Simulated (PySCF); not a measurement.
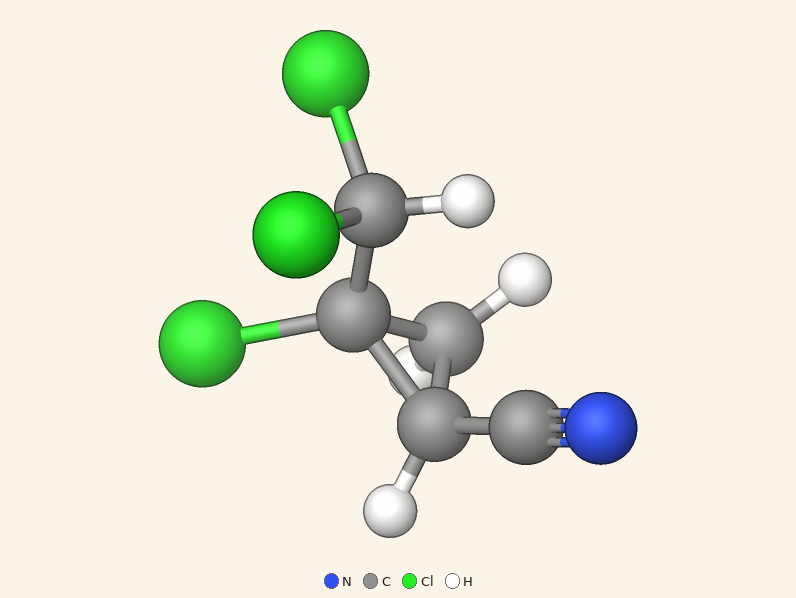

The picture shows a molecular structure as a ball-and-stick model. Multiple sticks mark multiple bonds (one Kekulé form).

What does the picture show?

It has 13 atoms: 5 carbon, 4 hydrogen, 3 chlorine and 1 nitrogen (C₅H₄Cl₃N). As SMILES it reads `N#C[C@@H]1C[C@]1(Cl)C(Cl)Cl`. Independent rings (smallest set): 1 of 3 members. Among its groups: nitrile, C–Cl bond. This geometry has C1 symmetry. Coordination, clear cases only: 1 C linear; 1 C tetrahedral.

The parts below concern this one geometry. Atoms keep their numbers from picture to picture. The computed structure is the end point of a PBE0-D3(BJ)/def2-SVP optimisation. No frequency run is at hand to confirm it as a minimum.

Shape

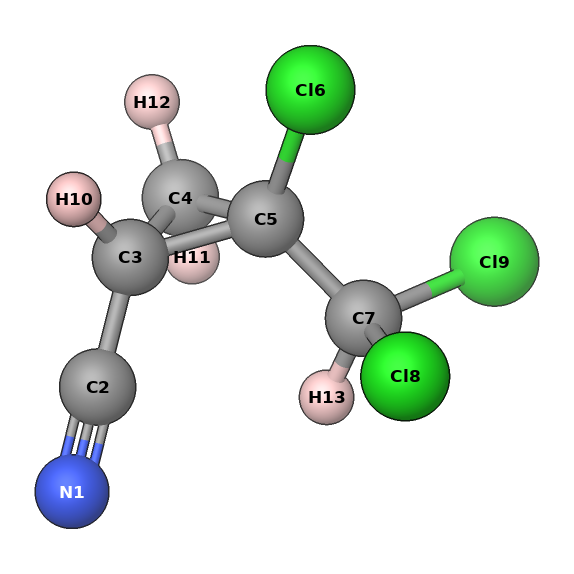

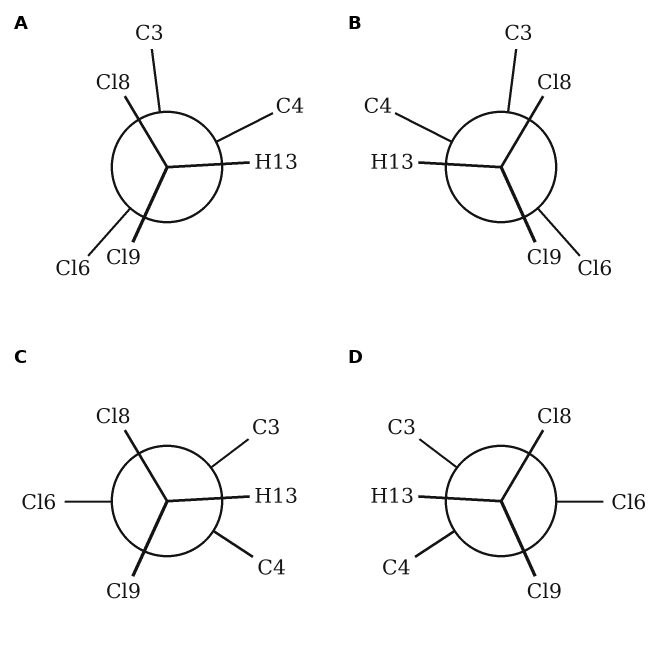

Depth is shown by fading: the farther an atom, the more it takes the colour of the background. Bonds that would overlap in a projection are set slightly apart. No frequency run is at hand to confirm it as a minimum.

Which Newman projection shows the view along C7–C5, with C7 in front?

D. The torsion angle Cl8–C7–C5–Cl6 is 60°, synclinal (gauche).

NMR shielding

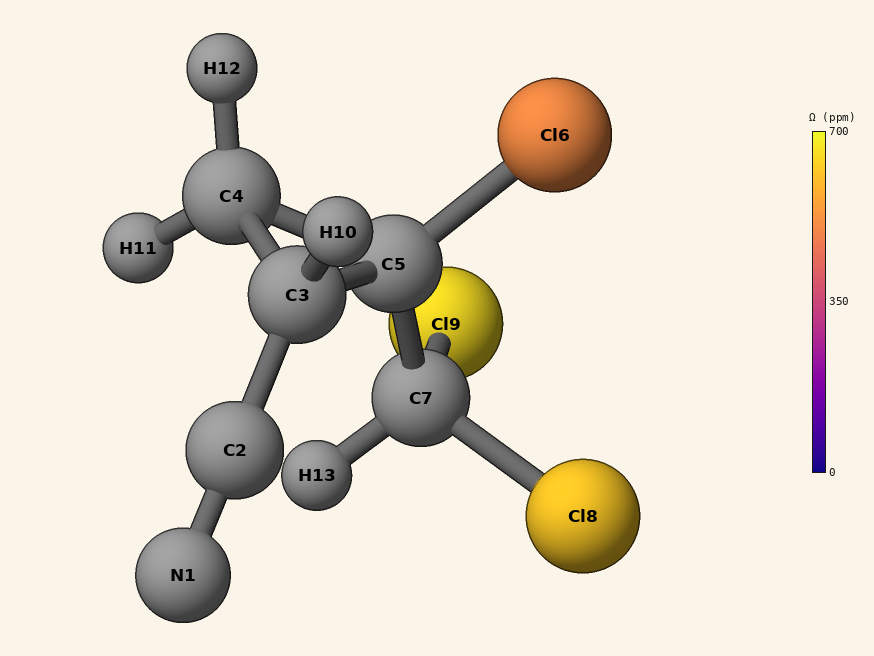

The Cl atoms are coloured by the span of their shielding tensor. No frequency run is at hand to confirm it as a minimum. Properties computed with GIAO PBE0/pcSseg-1 NMR shielding, non-relativistic, IEF-PCM chloroform (PySCF 2.14.0). Principal shieldings σ11 ≤ σ22 ≤ σ33, span Ω = σ33 − σ11, skew κ = 3(σiso − σ22)/Ω.

Give the shielding tensors of the Cl atoms.

```csv
atom,σ11,σ22,σ33,σiso,Ω,κ
Cl6,572.9,688.2,1080.6,780.6,507.7,0.55
Cl8,397.9,630.5,1020.6,683.0,622.7,0.25
Cl9,372.9,637.9,1031.7,680.8,658.8,0.20
```

Shieldings and span in ppm.

Electronic properties

No frequency run is at hand to confirm it as a minimum. Properties computed with B3LYP/def2-SVPD in chloroform (IEF-PCM) (PySCF 2.14.0). Excitations: vertical, linear response.

Predict the main results.

- dipole moment: 4.19 D
- HOMO energy (Kohn–Sham orbital): −8.38 eV
- LUMO energy (Kohn–Sham orbital): −0.99 eV
- HOMO–LUMO gap: 7.39 eV
- mean static polarisability: 127.2 bohr³
- lowest vertical singlet excitation: 6.33 eV
- its oscillator strength: 0.008
- brightest of the 6 lowest singlets: 6.99 eV
- its oscillator strength: 0.10

Charges

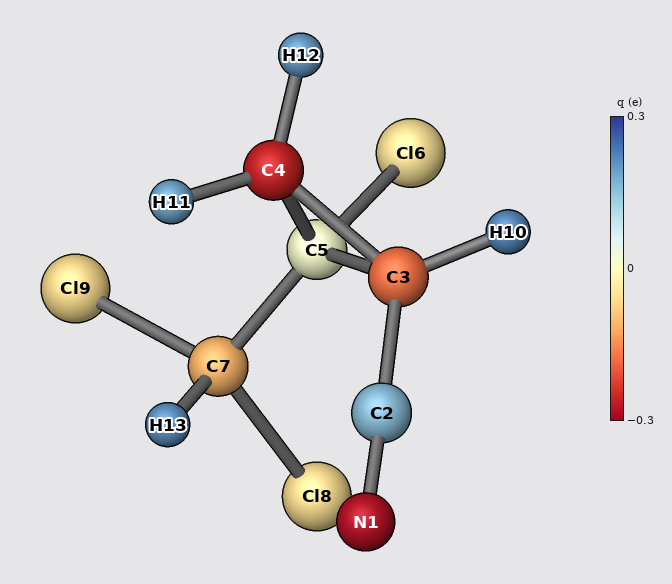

Atoms are coloured by their IAO charges. No frequency run is at hand to confirm it as a minimum. Level of theory: PBE0/pcSseg-1 in chloroform (IEF-PCM) (PySCF 2.14.0).

Give the IAO charges atom by atom.

| atom | value (e) |
| --- | --- |
| N1 | −0.27 |
| C2 | 0.15 |
| C3 | −0.17 |
| C4 | −0.25 |
| C5 | 0.02 |
| Cl6 | −0.05 |
| C7 | −0.11 |
| Cl8 | −0.05 |
| Cl9 | −0.06 |
| H10 | 0.21 |
| H11 | 0.18 |
| H12 | 0.19 |
| H13 | 0.21 |

Wall-clock times with 13 atoms in the input: PBE0/pcSseg-1 NMR shielding, 24 s; TDDFT B3LYP/def2-SVPD, 32 s; PBE0-D3(BJ)/def2-SVP geometry optimisation, 70 s. They ran on one thread (processor not recorded). The times give a sense of scale, and aren't a controlled comparison.
